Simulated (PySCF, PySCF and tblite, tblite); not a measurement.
# C₅H₆O₂: a path driven as rotation about a bond, and NMR exchange

Aim: the barrier and rate of rotation about a bond in C₅H₆O₂ (`C=C/C(O)=C/C=O`), and what it does to NMR lines.

Programs: PySCF 2.14.0 with density-fitted response routines of our own, and tblite 0.8.0. All values are computed, except where a source is named. Atoms count from 0 throughout.

## 1. The molecule as given

13 atoms, charge 0, multiplicity 1; geometry from: force field or distance geometry start.

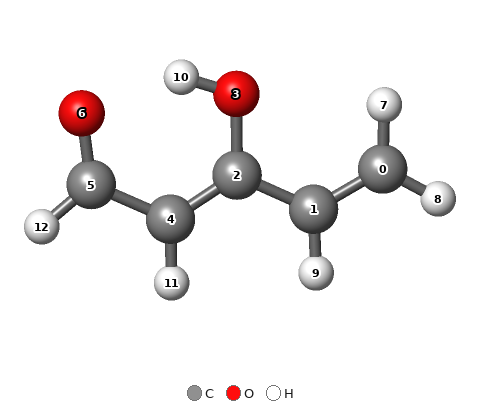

The starting geometry (carbon grey, oxygen red, hydrogen white), atoms numbered.

## 2. GFN2-xTB relaxation, start minimum

What the job is given:

```
{"job": {"xc": "GFN2-xTB", "basis": "xTB", "kind": "relax"}, "charge": 0, "multiplicity": 1}
C      2.523100     0.005200    -0.014400
C      1.314500    -0.522900    -0.306400
C      0.048800     0.055500     0.052600
O      0.115800     1.269600     0.712700
C     -1.121800    -0.538200    -0.260500
C     -2.431800     0.058600     0.080800
O     -2.525500     1.128500     0.677600
H      2.612500     0.957900     0.518300
H      3.436800    -0.494500    -0.304500
H      1.297500    -1.478000    -0.823200
H     -0.800800     1.568000     0.904400
H     -1.162400    -1.484400    -0.794300
H     -3.311100    -0.524700    -0.221800
```

Command:

```console
$ OMP_NUM_THREADS=1 python ens_run.py task.json out
```

This one command runs the whole study; its stages follow in the order run.

What it wrote:

```text
step      E/eV     max force
  0    -593.99329    2.287
  1    -594.10353    1.010
  2    -594.12564    0.334
  3    -594.13277    0.236
  4    -594.13804    0.208
  5    -594.14161    0.196
  6    -594.14507    0.150
  7    -594.14896    0.154
  8    -594.15090    0.160
  9    -594.15195    0.101
 10    -594.15275    0.066
 11    -594.15355    0.067
 12    -594.15398    0.042
 13    -594.15421    0.051
 14    -594.15438    0.046
 15    -594.15454    0.035
 16    -594.15466    0.030
 17    -594.15478    0.029
 18    -594.15492    0.043
 19    -594.15508    0.045
 20    -594.15522    0.035
 21    -594.15531    0.026
 22    -594.15539    0.026
 23    -594.15547    0.023
 24    -594.15554    0.020
 25    -594.15560    0.016
 26    -594.15564    0.017
 27    -594.15568    0.018
 28    -594.15571    0.013
 29    -594.15573    0.009
 30    -594.15574    0.007
 31    -594.15575    0.009
 32    -594.15576    0.009
 33    -594.15577    0.007
 34    -594.15577    0.005
 35    -594.15577    0.006
 36    -594.15578    0.005
 37    -594.15578    0.004
 38    -594.15578    0.002
```

Relaxing gained 0.162 eV and moved the atoms by 0.05 Å on average (rms).

## 3. Relaxed scan, rotation

What the job is given:

```
{"job": {"xc": "GFN2-xTB", "basis": "xTB", "coordinate": [["t", [2, 4, 5, 6], 0.25], ["t", [2, 4, 5, 12], 0.25], ["t", [11, 4, 5, 6], 0.25], ["t", [11, 4, 5, 12], 0.25]], "kind": "drive"}, "charge": 0, "multiplicity": 1}
C      2.503260     0.012029    -0.011013
C      1.332012    -0.543174    -0.305513
C      0.056895     0.065832     0.051709
O      0.103432     1.220516     0.692278
C     -1.135241    -0.537172    -0.265453
C     -2.373368     0.073288     0.092561
O     -2.476254     1.143717     0.688612
H      2.550031     0.951829     0.513046
H      3.436782    -0.449863    -0.281086
H      1.267401    -1.485128    -0.830205
H     -0.840848     1.503138     0.863566
H     -1.146163    -1.477477    -0.787852
H     -3.282328    -0.477050    -0.199457
```

What it wrote:

```text
point  coordinate     E/eV
  0    -75.800     -594.11113
  1    -61.400     -593.98764
  2    -46.600     -593.80994
  3    -31.300     -593.63451
  4    -15.900     -593.50060
  5     -0.200     -593.43483
  6     15.500     -593.45312
  7     30.900     -593.53580
  8     45.900     -593.63943
  9     60.700     -593.72898
 10     75.300     -593.78688
 11     89.900     -593.80376
```

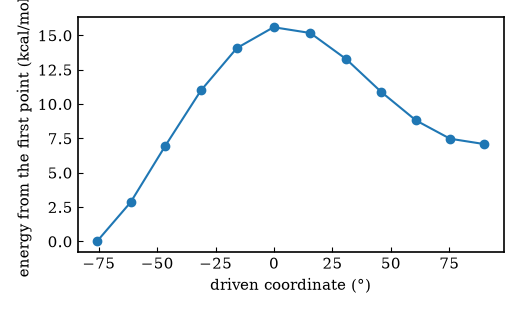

Energy along the scan.

## 4. Nudged elastic band, leg 1

The job, as its differences from that of step 3:

```diff
@@ -1,2 +1,2 @@
-{"job": {"xc": "GFN2-xTB", "basis": "xTB", "coordinate": [["t", [2, 4, 5, 6], 0.25], ["t", [2, 4, 5, 12], 0.25], ["t", [11, 4, 5, 6], 0.25], ["t", [11, 4, 5, 12], 0.25]], "kind": "drive"}, "charge": 0, "multiplicity": 1}
+{"job": {"xc": "GFN2-xTB", "basis": "xTB", "kind": "neb"}, "charge": 0, "multiplicity": 1}
 C      2.503260     0.012029    -0.011013
```

What it wrote:

```text
image   E - E0 / eV
  0       0.0000
  1       0.2023
  2       0.5664
  3       0.7237
  4       0.5541
  5       0.3871
  6       0.3493
```

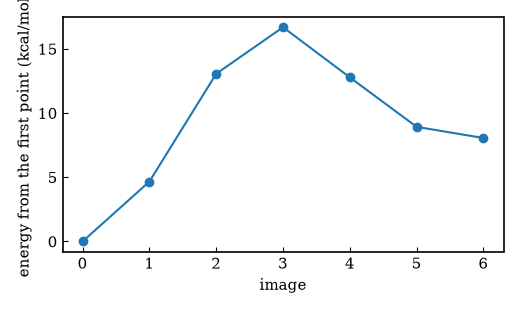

Energy along the band.

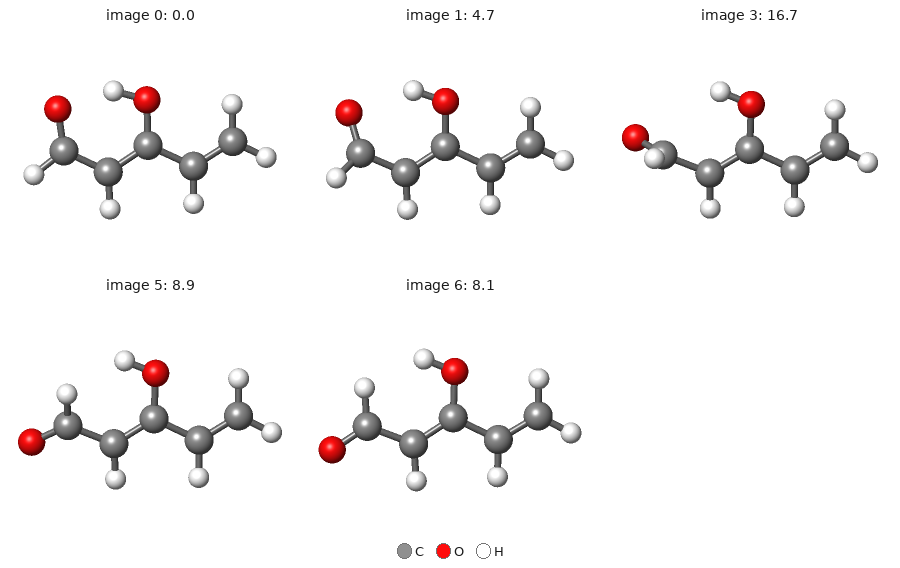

Images along the band, with energies in kcal/mol.

## 5. Saddle search, leg 1

What the job is given:

```
{"job": {"xc": "GFN2-xTB", "basis": "xTB", "kind": "saddle"}, "charge": 0, "multiplicity": 1}
C      2.506949    -0.050725     0.014980
C      1.328820    -0.529278    -0.364397
C      0.057101     0.046408     0.058226
O      0.162481     1.053235     0.965384
C     -1.117011    -0.390825    -0.419891
C     -2.439736     0.104462     0.022590
O     -3.110177     0.936464    -0.522758
H      2.573595     0.810940     0.656483
H      3.430688    -0.499365    -0.305519
H      1.251747    -1.388779    -1.014171
H     -0.698559     1.455653     1.126671
H     -1.144448    -1.161385    -1.173957
H     -2.801450    -0.386805     0.956357
```

What it wrote:

```text
step      E/eV     max force
  0    -593.43212   0.0326
  1    -593.43313   0.0486
  2    -593.43323   0.0037
  3    -593.43324   0.0014
lowest wavenumbers (cm-1): -247.4 78.4 145.9 166.9 264.7 390.9
```

Point group C1; 1 imaginary mode, 247i cm⁻¹, carried by H12, O6, C5. Steps downhill from it reached both ends.

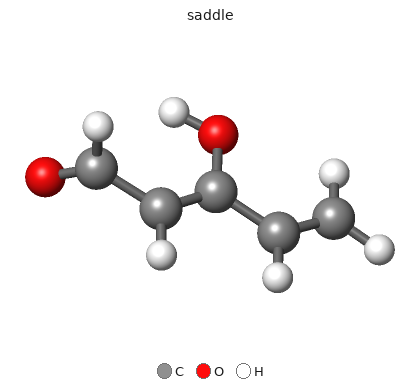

The saddle point.

## 6. Shieldings, start: PBE0/pcSseg-1 in chloroform

What the job is given:

```
{"job": {"kind": "nmr", "xc": "PBE0", "basis": "pcSseg-1", "solvent": "chloroform", "pop": false}, "charge": 0, "multiplicity": 1}
C      2.503260     0.012029    -0.011013
C      1.332012    -0.543174    -0.305513
C      0.056895     0.065832     0.051709
O      0.103432     1.220516     0.692278
C     -1.135241    -0.537172    -0.265453
C     -2.373368     0.073288     0.092561
O     -2.476254     1.143717     0.688612
H      2.550031     0.951829     0.513046
H      3.436782    -0.449863    -0.281086
H      1.267401    -1.485128    -0.830205
H     -0.840848     1.503138     0.863566
H     -1.146163    -1.477477    -0.787852
H     -3.282328    -0.477050    -0.199457
```

What it wrote:

```text
coarse grid: 11328 points
cycle   1  E = -343.9403768614  dE =  1.180e+00  |g| = 8.586e-01  |ddm| = 3.318e+00
cycle   2  E = -343.6490526975  dE =  2.913e-01  |g| = 1.500e+00  |ddm| = 1.873e+00
cycle   3  E = -344.0697713471  dE = -4.207e-01  |g| = 2.046e-01  |ddm| = 1.403e+00
cycle   4  E = -344.0780095851  dE = -8.238e-03  |g| = 6.734e-02  |ddm| = 2.008e-01
cycle   5  E = -344.0786884145  dE = -6.788e-04  |g| = 2.459e-02  |ddm| = 5.567e-02
cycle   6  E = -344.0788079284  dE = -1.195e-04  |g| = 6.263e-03  |ddm| = 2.255e-02
cycle   7  E = -344.0788153806  dE = -7.452e-06  |g| = 1.987e-03  |ddm| = 5.499e-03
final grid: 110688 points
cycle   8  E = -344.1386382409  dE = -1.360e-05  |g| = 1.350e-02  |ddm| = 2.892e-02
cycle   9  E = -344.1385585306  dE =  7.971e-05  |g| = 2.462e-02  |ddm| = 2.740e-02
cycle  10  E = -344.1386724237  dE = -1.139e-04  |g| = 1.684e-03  |ddm| = 1.869e-02
cycle  11  E = -344.1386729782  dE = -5.544e-07  |g| = 4.301e-04  |ddm| = 1.455e-03
cycle  12  E = -344.1386730074  dE = -2.929e-08  |g| = 1.376e-04  |ddm| = 3.835e-04
cycle  13  E = -344.1386730116  dE = -4.122e-09  |g| = 3.831e-05  |ddm| = 1.337e-04
cycle  14  E = -344.1386730119  dE = -3.411e-10  |g| = 1.082e-05  |ddm| = 3.966e-05
converged SCF energy = -344.1386730119

GIAO shielding tensors (ppm)
atom      isotropic    diamagn.    paramagn.     s11        s22        s33       span
  0 C       48.459     253.209    -204.749    -74.420     40.038    179.760    254.179
  1 C       47.043     255.095    -208.052    -66.559     62.946    144.741    211.300
  2 C        6.849     251.687    -244.839    -84.619     -4.567    109.731    194.350
  3 O      174.795     395.927    -221.132     23.661    179.240    321.484    297.823
  4 C       79.909     260.017    -180.108    -16.311    108.214    147.824    164.136
  5 C      -13.215     244.686    -257.901   -102.326    -38.892    101.572    203.898
  6 O     -165.663     406.762    -572.425   -580.471   -287.562    371.044    951.515
  7 H       24.732      30.712      -5.980     21.256     23.624     29.316      8.060
  8 H       25.228      27.837      -2.610     22.526     24.956     28.201      5.675
  9 H       25.209      31.599      -6.391     23.468     23.562     28.596      5.127
 10 H       17.370      31.254     -13.884      4.974     15.290     31.846     26.872
 11 H       25.995      33.876      -7.881     23.937     25.185     28.864      4.927
 12 H       22.138      26.355      -4.217     19.641     22.305     24.468      4.827
```

Run time: 13 s. Hardware: 1 thread of Intel Xeon Platinum 8488C, shared host; peak memory 0.8 GiB.

In short: HOMO -7.07 eV, LUMO -2.15 eV; dipole 3.72 D.

(Continued in part 2 of 2.)
